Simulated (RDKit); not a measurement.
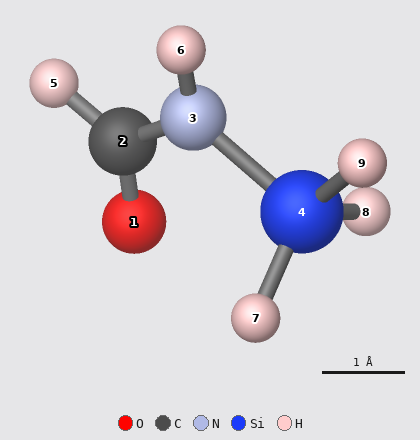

*The input geometry (ball-and-stick view, seen at a tilt; atoms are numbered from 1 in the order of the input).*

Bond lengths as drawn: C–H 1.10 Å, C–N 1.34 Å, C–O 1.21 Å, H–N 1.01 Å, H–Si 1.46 to 1.47 Å and N–Si 1.76 Å.

## CH₅NOSi: single-point calculation

CH₅NOSi, computed with MMFF94 (RDKit 2026.09.1).

The geometry comes from this level: GFN2-xTB.

### The input (job.py)
```python
# MMFF94 energy with RDKit
import json
import numpy as np
from rdkit import Chem
from rdkit.Chem import AllChem
from rdkit.Chem import rdDetermineBonds

mol = Chem.MolFromXYZFile("mol.xyz")
rdDetermineBonds.DetermineBonds(mol, charge=0)
print("perceived SMILES:", Chem.MolToSmiles(Chem.RemoveHs(mol)))
symbols = [a.GetSymbol() for a in mol.GetAtoms()]
start = mol.GetConformer().GetPositions().copy()

props = AllChem.MMFFGetMoleculeProperties(mol, mmffVariant="MMFF94")
ff = AllChem.MMFFGetMoleculeForceField(mol, props)
e = ff.CalcEnergy()
g = np.array(ff.CalcGrad()).reshape(-1, 3)
print(f"MMFF94 energy {e:.5f} kcal/mol, gradient norm {np.linalg.norm(g):.4f} kcal/mol/angstrom")
print("atom  type  charge   gradient")
for i, a in enumerate(symbols):
    print(f"{a:<2}{i + 1:<3} {props.GetMMFFAtomType(i):4d} {props.GetMMFFPartialCharge(i):8.4f}  " + " ".join(f"{c:9.4f}" for c in g[i]))
names = ["Bond", "Angle", "StretchBend", "Oop", "Torsion", "VdW", "Ele"]
terms = []
for name in names:
    for other in names:
        getattr(props, f"SetMMFF{other}Term")(other == name)
    terms.append(AllChem.MMFFGetMoleculeForceField(mol, props).CalcEnergy())
    print(f"{name:<12} {terms[-1]:11.5f} kcal/mol")
json.dump(dict(symbols=symbols, start=start.tolist(), energy=e, gradient=g.tolist(), charges_other=[props.GetMMFFPartialCharge(i) for i in range(len(symbols))], atom_types=[str(props.GetMMFFAtomType(i)) for i in range(len(symbols))], energy_term_names=names, energy_terms=terms), open("results.json", "w"))
```

### File mol.xyz
```
9

O      0.299040    -0.175220    -1.844380
C      0.723690     0.630790    -1.052180
N      0.385590     0.585210     0.242260
Si    -0.708480    -0.728590     0.672680
H      1.408810     1.448040    -1.339720
H      0.758760     1.273860     0.873940
H     -1.957080    -0.538920    -0.052600
H     -0.040850    -1.991630     0.388660
H     -0.869480    -0.503520     2.111340
```

Launch command:
```bash
python job.py
```

### The program's output
```
perceived SMILES: O=CN[SiH3]
MMFF94 energy -56.26010 kcal/mol, gradient norm 64.5548 kcal/mol/angstrom
atom  type  charge   gradient
O 1      7  -0.5700    -0.5999   14.0872   47.9049
C 2      3   0.5700    -6.9037   -9.3473   -0.0307
N 3     10  -0.7680     0.2111   -1.0391   -4.5310
Si4     19   0.9380   -11.1205  -21.1712  -21.2111
H 5      5   0.0600     1.3434   -0.0971   -6.2890
H 6     28   0.3700     7.1971    6.1168  -10.9972
H 7      5  -0.2000     9.2884   -0.4833    2.1726
H 8      5  -0.2000    -3.1606    8.8969   -0.7355
H 9      5  -0.2000     3.7447    3.0371   -6.2829
Bond             1.03051 kcal/mol
Angle            2.76630 kcal/mol
StretchBend      0.22004 kcal/mol
Oop              0.00002 kcal/mol
Torsion          0.07101 kcal/mol
VdW              8.46046 kcal/mol
Ele            -68.80843 kcal/mol
```

### Results in brief

- outcome: converged
- total energy: −0.089656 hartree
- largest force: 2.165 eV/Å
- hardware: 1 thread of Intel Xeon @ 2.50GHz (Skylake/Cascade Lake), 64 GiB of memory available, shared host
- peak memory: 0.074 GiB

Time and hardware: the RDKit run behind this (9 atoms in its input) took 0.24 s of wall time on one thread of Intel Xeon Platinum 8259CL (Skylake/Cascade Lake). The machine was shared with other jobs, which can slow a run.
